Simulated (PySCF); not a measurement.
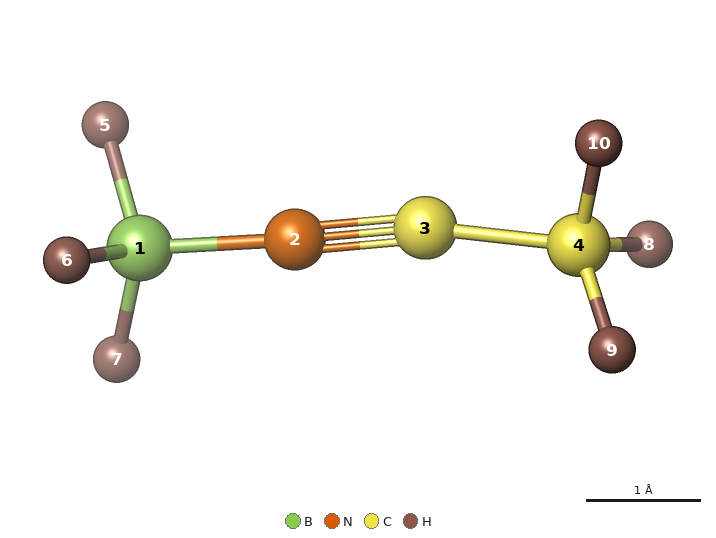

Orthographic view. Distant atoms are faded towards the background colour. Geometry: a frame of a GFN2-xTB molecular-dynamics simulation, not a minimum.

Write a MOL file (V2000) with the atoms in numerical order, bonds sorted by atom number with the orders drawn, and coordinates in the frame of the picture: x right, y up, z towards the viewer, origin at the mean position.

```
C2H6BN
                    3D

 10  9  0  0  0  0  0  0  0  0999 V2000
   -1.9300   -0.0300   -0.4300 B   0  0  0  0  0  0  0  0  0  0  0  0
   -0.5600    0.0400   -0.1200 N   0  0  0  0  0  0  0  0  0  0  0  0
    0.5900    0.1400    0.0800 C   0  0  0  0  0  0  0  0  0  0  0  0
    1.9400   -0.0100    0.4400 C   0  0  0  0  0  0  0  0  0  0  0  0
   -2.2300    1.0500   -0.9700 H   0  0  0  0  0  0  0  0  0  0  0  0
   -2.5700   -0.1400    0.5200 H   0  0  0  0  0  0  0  0  0  0  0  0
   -2.1300   -1.0100   -1.0100 H   0  0  0  0  0  0  0  0  0  0  0  0
    2.5600   -0.0000   -0.4800 H   0  0  0  0  0  0  0  0  0  0  0  0
    2.2300   -0.9300    0.9300 H   0  0  0  0  0  0  0  0  0  0  0  0
    2.1200    0.8900    1.0500 H   0  0  0  0  0  0  0  0  0  0  0  0
  1  2  1  0
  1  5  1  0
  1  6  1  0
  1  7  1  0
  2  3  3  0
  3  4  1  0
  4  8  1  0
  4  9  1  0
  4 10  1  0
M  CHG  2   1  -1   2   1
M  END
```

Run time: the PBE0/pcSseg-1 NMR shielding run behind this (10 atoms in its input) took 13 s on one thread (processor not recorded).
